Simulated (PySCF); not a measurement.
```xyz
7
charge 0, multiplicity 1
C    -0.1078   -0.0008    0.0149
C     0.2613    1.0826   -0.5492
N     0.4973    2.1552   -1.0912
Si   -0.5638   -1.4237    0.7508
H     1.4624    2.3714   -1.3154
H    -1.9660   -1.7509    1.0830
H     0.3984   -2.4781    1.1338
```

What structure does this define?

The molecule is C₂H₃NSi. All atoms lie on one plane. Coordination: 2 C linear; 1 N bent; 1 Si trigonal planar.

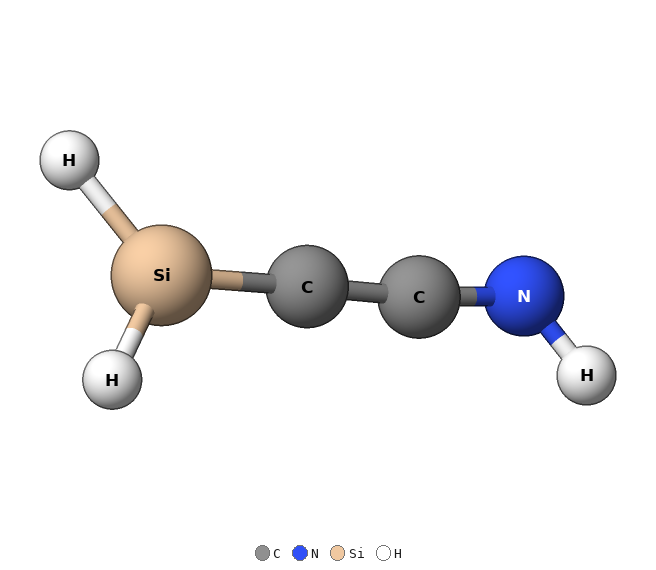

Simulated data, not a measurement (program: PySCF).

Timing: the wB97M-V/def2-TZVPP run behind this (7 atoms in its input) took 4 min of wall time on 2 threads of AMD EPYC 7B13. The host was shared with other jobs.
